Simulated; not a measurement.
# As: Raman lines

A single layer of As with a hexagonal cell, 1.4 Å from its lowest to its highest nuclei; a = 3.606 Å in the plane. The modes were computed with PBE by linear response on a 3 × 3 × 1 mesh of wavevectors. Each line is drawn with a width of 8 cm⁻¹, chosen for the plot; the lines are those of transverse modes.

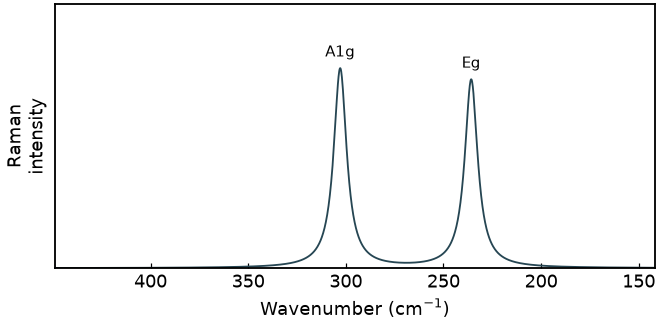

Of the 6 modes at the zone centre three are acoustic. The other 3 lie at two frequencies. In the Raman spectrum the A1g mode at 302.9 cm⁻¹ is the strongest. No mode appears in both spectra, as must be in a crystal with inversion symmetry.

Cost of the run (DFPT phonons and Raman tensors, PBE, As, 2 atoms, k-mesh 9×9×1, cutoff 420 eV, q-mesh 3×3×1): 4.7 min of wall time on 8 threads of Arm Neoverse V2, shared host.
